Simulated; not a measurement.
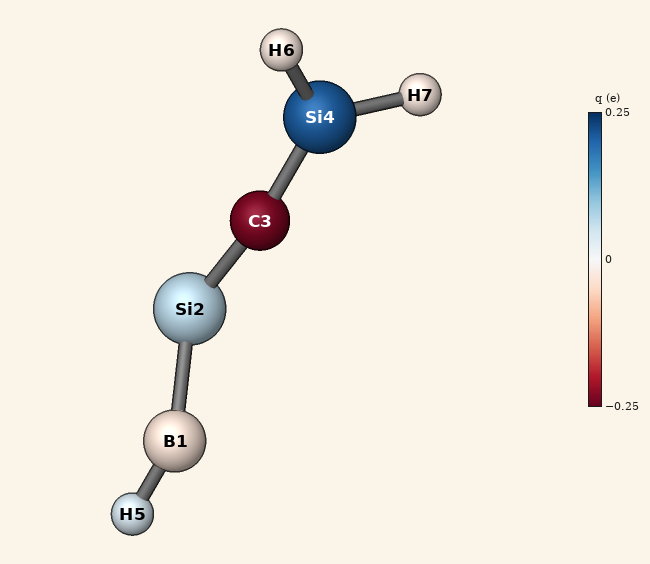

Atoms are coloured by their Mulliken charges. Computed geometry: PBE-D4/def2-SVP optimisation. No frequency run is at hand to confirm it as a minimum. Method: RKS PBE-D4/def2-SVP.

Give the Mulliken charges atom by atom.

| atom | value (e) |
| --- | --- |
| B1 | −0.03 |
| Si2 | 0.07 |
| C3 | −0.23 |
| Si4 | 0.21 |
| H5 | 0.04 |
| H6 | −0.02 |
| H7 | −0.02 |

Mulliken values depend strongly on the basis set and can even reverse the polarity of a bond.

The run behind this (7 atoms in its input) took 28 s (wall time) on 2 threads of Arm Neoverse N1. The host was shared with other jobs. The program was a development build.
